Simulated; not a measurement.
# What passes: linear C chain; one atom moved sideways, not relaxed

The transmission of a linear C chain; one atom moved sideways, not relaxed, at zero bias (PBE). The grey steps count the channels that the perfect lead has open at each energy, the most that could pass. Both spins are treated alike.

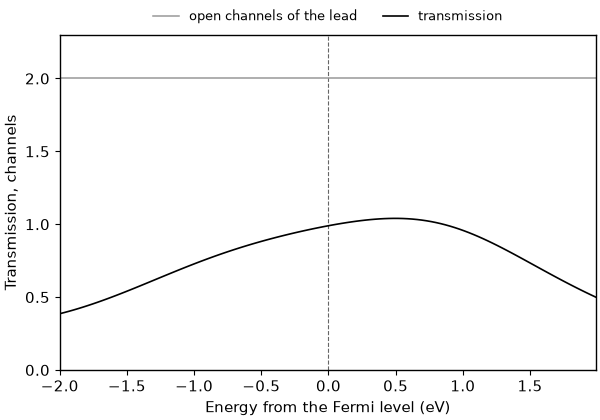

At the Fermi level the lead offers two channels for each spin, of which 0.989 gets through. That makes a conductance of 0.989 G₀ (G₀ = 2e²/h). The leads are straight, evenly spaced chains, which a free chain of such atoms needn't be.

Unless a measurement is named, the values are calculated.

Cost of the run (SCF, transmission and DOS, PBE, C, 16 atoms, k-mesh 1×1×6, cutoff 420 eV): 12 s of wall time on 4 threads of Intel Xeon Platinum 8488C (Sapphire Rapids), shared host.
